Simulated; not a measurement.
# MgS/SrO: band offsets and transmission through a thin layer, part 2 of 5

Aim: the band alignment of MgS/SrO and what a thin layer of the second crystal passes. The lead is MgS rock salt(001) and the layer set into it SrO rock salt(001), on a common net of side 3.688 Å (-0.3 % and +0.3 % against typed lattice constants near PBE's). Layer spacings come from each crystal relaxed along the normal on that net, and the joins take the mean spacing. The first steps treat the bulk crystals alone. r2SCAN has lattice constants of its own, so the true strain differs.

r2SCAN DFT, plane waves, PAW files (the session's first sound run).

So far. Step 3 (The bulk crystal and its band edges, strain 0.003 …): The searched edges give 3.73 eV, as on the mesh.

### Step 4. Relaxing along the normal, strain -0.0027, crystal MgS rock salt(001)

System of this step: MgS. Symmetry: I4/mmm, No. 139, tetragonal system. Conventional cell: a = 3.688 Å, b = 3.688 Å, c = 5.240 Å, α = 90.00°, β = 90.00°, γ = 90.00°. Nearest to S lie 6 Mg at 2.61 to 2.62 Å. Nearest to Mg lie 6 S at 2.61 to 2.62 Å. Farther neighbours and most contacts between anions are not listed.

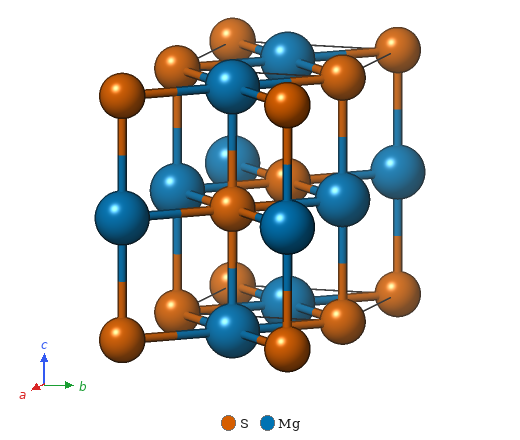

The cell of this step (sulfur orange, magnesium blue). 2×1×1 cells are drawn. Some periodic images of atoms are drawn too.

The crystal is held to the common net and relaxed along the normal.

input.yaml reads:

```yaml
crystal:
  lattice:
    - [3.688, 0.0, 0.0]
    - [0.0, 3.688, 0.0]
    - [0.0, 0.0, 5.2400662674]
  atoms:
    - { symbol: S, position: [0.0, 0.0, 0.0] }
    - { symbol: Mg, position: [0.5, 0.5, 0.0] }
    - { symbol: S, position: [0.5, 0.5, 0.5] }
    - { symbol: Mg, position: [0.0, 0.0, 0.5] }
kpoints:
  mp_grid: { grid: [6, 6, 4] }
scf:
  occupations: { method: fixed }
  max_iter: 120
hamiltonian:
  xc: r2scan
output: {}
relax:
  f_tol: 0.01
  max_steps: 40
  cell: { fix: [a, b, angles] }
```

Launch:

```bash
> dft run input.yaml --threads 4 --pin off --max-ram 10240MiB --backend cpu --events-out ev --progress --plain --runs-dir out
```

Numbers of over 12 decimals in the logs are rounded to 6 here.

The program printed:

```text
[...]
Crystal: 4 atoms, lattice volume = 71.272 Å³
Basis set: ecut = 500 eV, 1843 PW (Γ), exchange–correlation on 108×108×160 points (64 copies of the dense FFT grid, shifted against one another)
Bands: 20, of which v1, the nominal top of the filled ones, is band 16 counted from 1 (15 counted from 0)
Symmetry: 32 space group operations
[...]
k-points: 30 of 144
[...]
SCF iter   1: F=—  HF=-5671.058193 eV  |F-HF|=—  |Δ(HF+E_count)|=         —  Δρ=6.90e-3  dr2=1.31e-2  dr2_τ=1.41e-2  ethr=1.77e-3  ⟨swp⟩=4.6  Hψ=2693  notcnv=0  defer=54
[...]
SCF iter   6: F=-5671.148188 eV  HF=-5671.148188 eV  |F-HF|=7.05e-9  |Δ(HF+E_count)|=   5.22e-8  Δρ=3.57e-6  dr2=7.31e-9  dr2_τ=2.46e-10  ethr=3.13e-10  ⟨swp⟩=4.0  Hψ=1920  notcnv=0
SCF 1 converged in 6 iterations: F = -5671.148188 eV  dr2 = 7.31e-9
[...]
relax step   1: F+E_penalty+E_count = -5671.14818764 eV  Δ(F+E_penalty+E_count) = +0.000e0 eV  max|allowed force component| = 1.000e-28 eV/Å  Δτ_max = 0.0000 Å  P = -0.916 GPa  Ω = 71.272 Å³  fix = [a, b, alpha, beta, gamma]  reactions: a -0.751, b -0.751 GPa  (6 SCF iters, dr2 threshold 1.00e-7 eV, accepted)
Crystal: 4 atoms, lattice volume = 70.906 Å³
Basis set: ecut = 500 eV, 1827 PW (Γ), exchange–correlation on 108×108×160 points (64 copies of the dense FFT grid, shifted against one another)
[...]
SCF iter   4: F=-5671.150270 eV  HF=-5671.150269 eV  |F-HF|=5.13e-8  |Δ(HF+E_count)|=   2.18e-7  Δρ=1.45e-5  dr2=7.76e-8  dr2_τ=1.98e-9  ethr=1.25e-9  ⟨swp⟩=4.3  Hψ=1943  notcnv=0
SCF 2 converged in 4 iterations: F = -5671.150270 eV  dr2 = 7.76e-8
relax step   2: F+E_penalty+E_count = -5671.15026954 eV  Δ(F+E_penalty+E_count) = -2.082e-3 eV  max|allowed force component| = 6.332e-30 eV/Å  Δτ_max = 0.0000 Å  P = -0.525 GPa  Ω = 70.906 Å³  energy of the carried Pulay correction = +6.487e-5 eV  fix = [a, b, alpha, beta, gamma]  reactions: a -0.531, b -0.531 GPa  (4 SCF iters, dr2 threshold 4.00e-7 eV, accepted)
Crystal: 4 atoms, lattice volume = 70.651 Å³
Basis set: ecut = 500 eV, 1811 PW (Γ), exchange–correlation on 108×108×160 points (64 copies of the dense FFT grid, shifted against one another)
[...]
SCF iter   4: F=-5671.150706 eV  HF=-5671.150706 eV  |F-HF|=2.69e-8  |Δ(HF+E_count)|=   1.06e-7  Δρ=1.06e-5  dr2=4.14e-8  dr2_τ=1.01e-9  ethr=1.25e-9  ⟨swp⟩=4.0  Hψ=1884  notcnv=0
SCF 3 converged in 4 iterations: F = -5671.150706 eV  dr2 = 4.14e-8
relax step   3: F+E_penalty+E_count = -5671.15070592 eV  Δ(F+E_penalty+E_count) = -4.364e-4 eV  max|allowed force component| = 3.133e-29 eV/Å  Δτ_max = 0.0000 Å  P = -0.240 GPa  Ω = 70.651 Å³  energy of the carried Pulay correction = +1.105e-4 eV  fix = [a, b, alpha, beta, gamma]  reactions: a -0.374, b -0.374 GPa  (4 SCF iters, dr2 threshold 4.00e-7 eV, accepted)
[...]
SCF iter   4: F=-5671.150587 eV  HF=-5671.150587 eV  |F-HF|=9.09e-12  |Δ(HF+E_count)|=  5.97e-10  Δρ=1.43e-7  dr2=1.13e-11  dr2_τ=7.05e-13  ethr=1.00e-12  ⟨swp⟩=3.6  Hψ=2551  notcnv=0
SCF 4 converged in 4 iterations: F = -5671.150587 eV  dr2 = 1.13e-11
relax step   4: F+E_penalty+E_count = -5671.15058735 eV  Δ(F+E_penalty+E_count) = +1.186e-4 eV  max|allowed force component| = 3.939e-29 eV/Å  Δτ_max = 0.0000 Å  P = -0.240 GPa  Ω = 70.651 Å³  fix = [a, b, alpha, beta, gamma]  reactions: a -0.373, b -0.373 GPa  stress off target by 2.82e-2 GPa on what of the cell is left free  SCF on the basis re-selected at this cell (its energy is not comparable with the rows above)  (4 SCF iters)
[...]
SCF converged after 4 iterations
Free energy (F): -5671.150587 eV
[...]
Internal energy: -5671.150587 eV  (E = F + TS)
E sigma→0 (E₀):  -5671.150587 eV
Fermi energy:    6.130652 eV
[...]
--- Stress (GPa, compression-positive) ---
       -0.373487      -0.000000      -0.000000
       -0.000000      -0.373487       0.000000
       -0.000000       0.000000       0.028161
  P = ⅓ Tr σ = -0.2396 GPa (-2.396 kbar)
--- Relaxed structure (3 steps of the walk, 3 accepted, 1 SCFs on fresh bases) ---
[...]
cell:  # Å, volume = 70.6508 Å³
    - [3.688, 0, 0]
    - [0, 3.688, 0]
    - [0, 0, 5.194397]
  atoms:
    - { symbol: S, position: [0, 0, 0] }
    - { symbol: Mg, position: [0.500000, 0.500000, 0] }
    - { symbol: S, position: [0.500000, 0.500000, 0.500000] }
    - { symbol: Mg, position: [0, 0, 0.500000] }
```

Elapsed: 4.4 s, on 4 threads of Arm Neoverse V2, shared host; peak memory 0.48 GiB; 16 s of CPU time.

Relaxation path:

```csv
step,energy less that of the first step (eV),largest force component (eV/Å),pressure (GPa),volume (Å³)
1,0.0000,0.0000,-0.92,71.27
2,-0.0021,0.0000,-0.52,70.91
3,-0.0025,0.0000,-0.24,70.65
4*,-0.0024,0.0000,-0.24,70.65
```

Relaxation steps marked * repeat the geometry before them on a plane-wave basis chosen anew for their cell, so energy and pressure can jump there.

The run keeps the 32 symmetry operations that it works with, so distortions that break them were not tested.

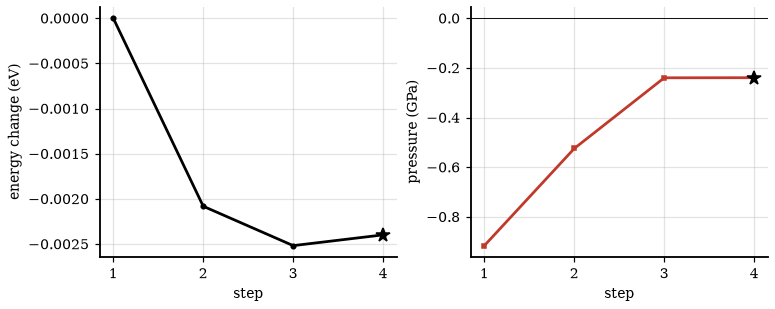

Energy and pressure along the relaxation. Stars mark steps on a basis chosen anew.

```csv
"conventional cell, symmetrised",before,after,change
a (Å),3.688,3.688,+0.0 %
b (Å),3.688,3.688,+0.0 %
c (Å),5.240,5.194,-0.9 %
volume (Å³/atom),17.82,17.66,-0.9 %
```

The relaxed structure:

```xyz
4
Lattice="3.6880 0.0000 0.0000 0.0000 3.6880 0.0000 0.0000 0.0000 5.1944" Properties=species:S:1:pos:R:3 pbc="T T T"
S     0.0000    0.0000    0.0000
Mg    1.8440    1.8440    0.0000
S     1.8440    1.8440    2.5972
Mg    0.0000    0.0000    2.5972
```

This step gave:

| Quantity | Value |
| --- | --- |
| free energy | -5671.1506 eV |
| Fermi energy | 6.131 eV |
| pressure | -0.2396 GPa |

The cell shrank by 0.9 % in volume.

### Step 5. The bulk crystal and its band edges, strain -0.0027, crystal MgS rock salt(001)

The band edges of the next crystal.

input.yaml reads:

```yaml
crystal:
  lattice:
    - [3.688, 0.0, 0.0]
    - [0.0, 3.688, 0.0]
    - [0.0, 0.0, 5.1943969905]
  atoms:
    - { symbol: S, position: [0.0, 0.0, 0.0] }
    - { symbol: Mg, position: [0.5, 0.5, 0.0] }
    - { symbol: S, position: [0.5, 0.5, 0.5] }
    - { symbol: Mg, position: [0.0, 0.0, 0.5] }
kpoints:
  mp_grid: { grid: [8, 8, 6] }
  band_path: { path: [VBM, CBM], npoints: 24 }
scf:
  occupations: { method: fixed }
  max_iter: 120
hamiltonian:
  xc: r2scan
output:
  eigenvalues: true
checkpoint:
  write: MgS.run
  compress: false
  write_wavefunctions: false
```

The program printed:

```text
[...]
Crystal: 4 atoms, lattice volume = 70.651 Å³
Basis set: ecut = 500 eV, 1811 PW (Γ), exchange–correlation on 108×108×160 points (64 copies of the dense FFT grid, shifted against one another)
Bands: 20, of which v1, the nominal top of the filled ones, is band 16 counted from 1 (15 counted from 0)
Symmetry: 32 space group operations
[...]
k-points: 60 of 384
[...]
SCF iter   1: F=—  HF=-5671.059527 eV  |F-HF|=—  |Δ(HF+E_count)|=         —  Δρ=6.88e-3  dr2=1.28e-2  dr2_τ=1.45e-2  ethr=1.77e-3  ⟨swp⟩=4.5  Hψ=5413  notcnv=0  defer=101
[...]
SCF iter   6: F=-5671.151857 eV  HF=-5671.151857 eV  |F-HF|=6.14e-9  |Δ(HF+E_count)|=   5.82e-8  Δρ=3.33e-6  dr2=6.98e-9  dr2_τ=2.24e-10  ethr=3.13e-10  ⟨swp⟩=5.0  Hψ=4129  notcnv=0
SCF 1 converged in 6 iterations: F = -5671.151857 eV  dr2 = 6.98e-9
[...]
SCF converged after 6 iterations
Free energy (F): -5671.151857 eV
[...]
Internal energy: -5671.151857 eV  (E = F + TS)
E sigma→0 (E₀):  -5671.151857 eV
Fermi energy:    6.130062 eV
[...]
--- Band table (eV; the first three rows and the last of 60) ---
  k-point 0: bands = [... 12 lower, 4.3931, 6.1121, 6.1301, 6.1301, 9.5654, 10.7392, 11.0309, 14.5943]
  k-point 1: bands = [... 12 lower, 4.4824, 5.6286, 5.9723, 5.9723, 9.8595, 11.1753, 11.3008, 14.1497]
  k-point 2: bands = [... 12 lower, 4.7402, 4.7402, 5.5850, 5.5850, 10.6913, 11.6036, 12.2809, 13.2010]
  k-point 59: bands = [... 12 lower, 2.8658, 2.8658, 3.7695, 3.7695, 12.0549, 12.0549, 14.7357, 14.7357]
```

Elapsed: 4.8 s, on 4 threads; peak memory 0.47 GiB; 18 s of CPU time.

This step gave:

```
free energy       : -5671.1519 eV
Fermi energy      : 6.130 eV
gap on the k-mesh : 3.435 eV
gap on path       : 3.435 eV, by band count; negative where bands overlap
```

Levels at VBM (eV): -4.25, -1.74, -1.74, -0.02, 0.00, 0.00, 3.44, 4.61, 4.90.

The searched edges give 3.44 eV, as on the mesh.

### Step 6. T(E) of the stack, stack MgS 7 / SrO 1, barrier thickness 2.58 Å

This step: r2SCAN DFT, plane waves, PAW files; ballistic transmission by layer matching, the first crystal as both leads.

System of this step: MgS (7) / SrO (1). The cell holds 16 atoms: 7 S, 7 Mg, 1 O and 1 Sr. Cell: a = 3.688 Å, b = 3.688 Å, c = 20.746 Å, α = 90.0°, β = 90.0°, γ = 90.0°. Regions: 0: MgS, 14 atoms (7 S and 7 Mg); 1: SrO, 2 atoms (1 O and 1 Sr). The structure's axis is c.

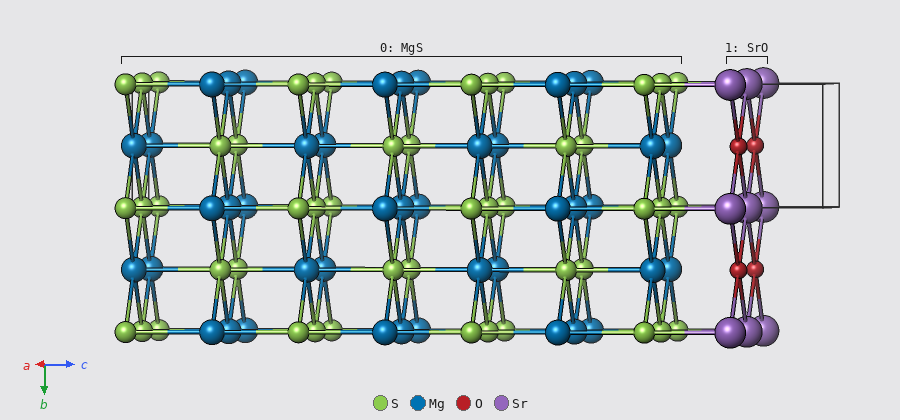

The cell of this step (sulfur green, magnesium blue, oxygen red, strontium purple). 2×2×1 cells are drawn. Some periodic images of atoms are drawn too.

The layer is set into the first crystal, whose middle serves as both leads. T(E) is solved over a window about the lead's gap, at the wavevectors (0, 0).

input.yaml reads:

```yaml
crystal:
  lattice:
    - [3.688, 0.0, 0.0]
    - [0.0, 3.688, 0.0]
    - [0.0, 0.0, 20.7457973814]
  atoms:
    - { symbol: S, position: [0.0, 0.0, 0.0] }
    - { symbol: Mg, position: [0.5, 0.5, 0.0] }
    - { symbol: S, position: [0.5, 0.5, 0.1251915483] }
    - { symbol: Mg, position: [0.0, 0.0, 0.1251915483] }
    - { symbol: S, position: [0.0, 0.0, 0.2503830966] }
    - { symbol: Mg, position: [0.5, 0.5, 0.2503830966] }
    - { symbol: S, position: [0.5, 0.5, 0.375574645] }
    - { symbol: Mg, position: [0.0, 0.0, 0.375574645] }
    - { symbol: S, position: [0.0, 0.0, 0.5007661933] }
    - { symbol: Mg, position: [0.5, 0.5, 0.5007661933] }
    - { symbol: S, position: [0.5, 0.5, 0.6259577416] }
    - { symbol: Mg, position: [0.0, 0.0, 0.6259577416] }
    - { symbol: S, position: [0.0, 0.0, 0.7511492899] }
    - { symbol: Mg, position: [0.5, 0.5, 0.7511492899] }
    - { symbol: O, position: [0.5, 0.5, 0.875574645] }
    - { symbol: Sr, position: [0.0, 0.0, 0.875574645] }
kpoints:
  mp_grid: { grid: [8, 8, 1] }
scf:
  occupations: { method: fixed }
  max_iter: 120
hamiltonian:
  xc: r2scan
output:
  eigenvalues: true
  transmission:
    leads: [[6, 8]]
    kpoints: [[0.0, 0.0]]
    e_range: [-1.5, 5.4]
    de: 0.09
  write_potential: true
  write_density: true
  volumetric_format: npy
```

The program printed:

```text
[...]
Crystal: 16 atoms, lattice volume = 282.171 Å³
Basis set: ecut = 500 eV, 7171 PW (Γ), exchange–correlation on 108×108×640 points (64 copies of the dense FFT grid, shifted against one another)
Bands: 80, of which v1, the nominal top of the filled ones, is band 64 counted from 1 (63 counted from 0)
Symmetry: 16 space group operations
[...]
k-points: 15 of 64
[...]
SCF iter   1: F=—  HF=-23974.643320 eV  |F-HF|=—  |Δ(HF+E_count)|=         —  Δρ=7.14e-3  dr2=1.05e-1  dr2_τ=1.06e-1  ethr=1.77e-3  ⟨swp⟩=4.9  Hψ=3977  notcnv=0  defer=183
[...]
SCF iter   8: F=-23975.041624 eV  HF=-23975.041624 eV  |F-HF|=8.59e-10  |Δ(HF+E_count)|=   4.23e-8  Δρ=1.53e-6  dr2=8.96e-9  dr2_τ=7.58e-10  ethr=7.81e-11  ⟨swp⟩=17.1  Hψ=6654  notcnv=0
SCF 1 converged in 8 iterations: F = -23975.041624 eV  dr2 = 8.96e-9
[...]
transmission: 4 of 31 steps passed
transmission: 12 of 31 steps passed
[...]
transmission: 31 of 31 steps passed
SCF converged after 8 iterations
Free energy (F): -23975.041624 eV
[...]
Internal energy: -23975.041624 eV  (E = F + TS)
E sigma→0 (E₀):  -23975.041624 eV
Fermi energy:    6.481219 eV
[...]
--- Band table (eV; the first three rows and the last of 15) ---
  k-point 0: bands = [... 60 lower, 6.1595, 6.3133, 6.4812, 6.4812, 9.7553, 10.2549, 10.4219, 10.8389, ... 12 higher]
  k-point 1: bands = [... 60 lower, 6.1382, 6.1793, 6.2111, 6.3440, 10.1874, 10.6989, 10.7682, 11.3427, ... 12 higher]
  k-point 2: bands = [... 60 lower, 5.8792, 5.9908, 6.0459, 6.0972, 10.8518, 11.3021, 11.3026, 11.9595, ... 12 higher]
  k-point 14: bands = [... 60 lower, 5.2113, 5.2648, 6.2513, 6.2513, 9.5941, 10.0112, 10.4036, 10.5983, ... 12 higher]
--- Transmission ---
  basis      : 145 plane waves across, 31 finite elements along
  points     : 1, as listed
  energies   : 77 from -1.500000 to 5.340000 eV about the Fermi level, 0.090000 eV apart; the leads are filled to 1.556416 eV, and channels, transmission and decay are at 1.560000 eV
  crystal 0  : S1Mg1, at the sites [6, 8], period 2.5972 Å, over 18.18 Å; its Hamiltonian steps by up to 2.6 meV
    offset         : up to 0.0000 Å between an atom of the period and one for which it stands
    channels       : 0.000000e0 a spin
    conductance    : none, the energies end too early or step too widely for 300 K: set another output.transmission.e_range or a lower de, or, where they end at an eighth of basis.ecutwfc, a higher one
    slowest decay  : 0.2709 /Å at (0.0000, 0.0000)
  junction   : crystal 0 to crystal 0, 8.39 to 26.54 Å
    transmission   : 0.000000e0 a spin
[...]
```

The job ended after 16 s (4 threads; peak memory 1.4 GiB; 62 s of CPU time).

A gap read on the k-mesh alone can miss the band edges.

Numbers from this step:

```
free energy                                     : -23975.0416 eV
Fermi energy                                    : 6.481 eV
gap on the k-mesh                               : 3.113 eV
potential step in the lower lead                : 2.6 meV
slowest decay in the lead, at its filling level : 0.2709 Å⁻¹
```

One spin. Transmission, mean over the listed wavevectors against energy, zero at the highest filled level on the SCF mesh:

```csv
energy (eV),"transmission, mean over the listed wavevectors"
-1.5000,0.566
-1.2300,0.799
-0.9600,0.877
-0.7800,0.889
-0.5100,0.865
-0.2400,0.229
0.0300,0
0.2100,0
0.4800,0
0.7500,0
1.0200,0
1.2900,0
1.4700,0
1.7400,0
2.0100,0
2.2800,0
2.4600,0
2.7300,0
3.0000,0
3.2700,0.406
3.5400,1.000
3.7200,0.915
3.9900,0.716
4.2600,0.558
4.5300,1.06
4.7100,1.25
4.9800,1.81
5.1600,1.86
5.2500,1.84
```

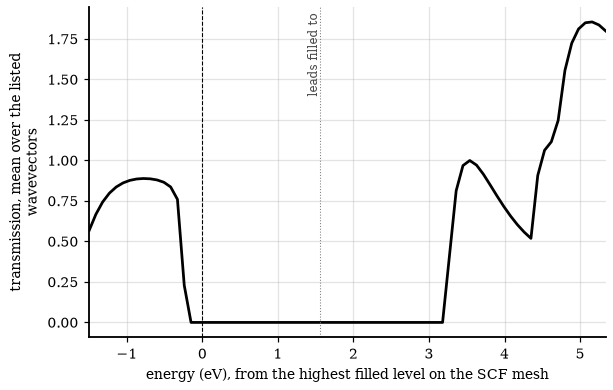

Transmission, mean over the listed wavevectors against energy.

Lower lead, k parallel (0, 0); values up to 1.5 1/Å, a degenerate pair printed once or twice; energies at which all values exceed this have no row. The Im kz of the slowest decaying states by energy, zero at the highest filled level on the SCF mesh:

```csv
energy (eV),decay 1 (Å⁻¹),decay 2 (Å⁻¹),decay 3 (Å⁻¹),decay 4 (Å⁻¹)
-0.96,0.701,1.23,-,-
0.03,0.134,0.234,0.622,1.12
1.02,0.250,0.454,0.525,0.995
2.01,0.276,0.396,0.532,0.853
3.00,0.173,0.249,0.558,0.680
3.99,0.153,0.440,0.553,1.38
4.98,0.522,1.28,1.45,-
```

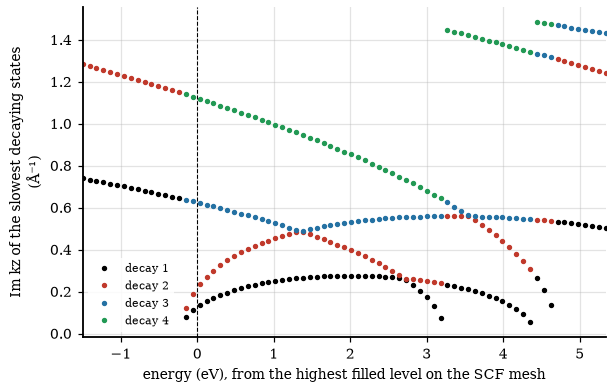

Im kz of the slowest decaying states against energy.

Lower lead, k parallel (0, 0). Table of Re kz of states that move upwards by energy, zero at the highest filled level on the SCF mesh:

```csv
energy (eV),channel 1 (Å⁻¹),channel 2 (Å⁻¹),channel 3 (Å⁻¹)
-1.500,-0.747,-0.747,-0.362
-0.960,-0.492,-0.492,-0.256
-0.510,-0.283,-0.283,-0.149
0.030,-,-,-
0.480,-,-,-
1.020,-,-,-
1.470,-,-,-
2.010,-,-,-
2.460,-,-,-
3.000,-,-,-
3.540,-1.000,-,-
3.990,-0.880,-,-
4.530,-0.772,0.0941,-
4.980,-0.922,-0.694,0.206
```

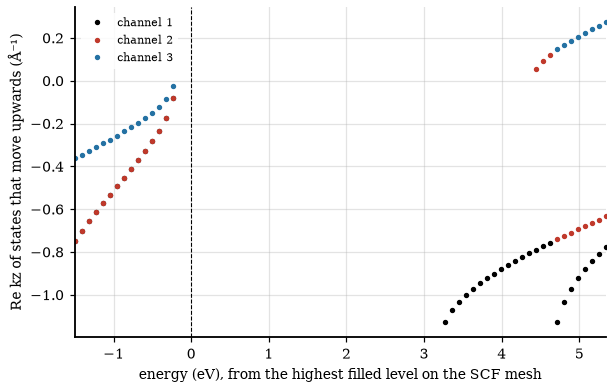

Re kz of states that move upwards, plotted against energy.

At the listed wavevectors the lead's channels close after -0.24 eV and open again at +3.27 eV (grid energies). At +3.47 eV, 0.2 eV over the upper of these grid energies, the mean transmission is 0.98, and at -0.44 eV it is 0.84. In the worse lead the potential repeats within 2.6 meV, which the program lets pass.

(Part 2 of 5 ends here.)

[Logs are printed without paths, hosts, clocks, repeated set-up lines and the standing remarks that a program may print on its own settings, such as how far it seeks lower states.]

[Hosts, paths, dates, database ids (printed as entryN), source tags and the programs' standing remarks are cut or masked in the printed files.]
